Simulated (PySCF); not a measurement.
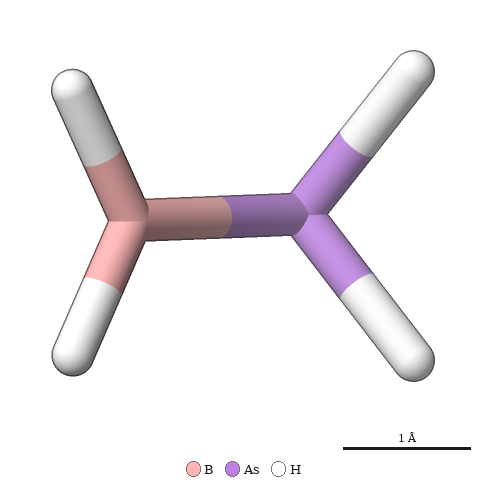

Figure made from data computed with PySCF.

Every bond is drawn as one stick, whatever its order.

Identify the structure.

Formula AsBH4. SMILES: `B[AsH2]`. It has no ring. Among its groups: B–H bond. This geometry has Cs symmetry. Coordination: 1 B trigonal planar; 1 As trigonal pyramidal.

Run time: the PBE0-D3(BJ)/def2-SVP geometry optimisation behind this (6 atoms in its input) took 4.2 s (wall time) on one thread (processor not recorded).
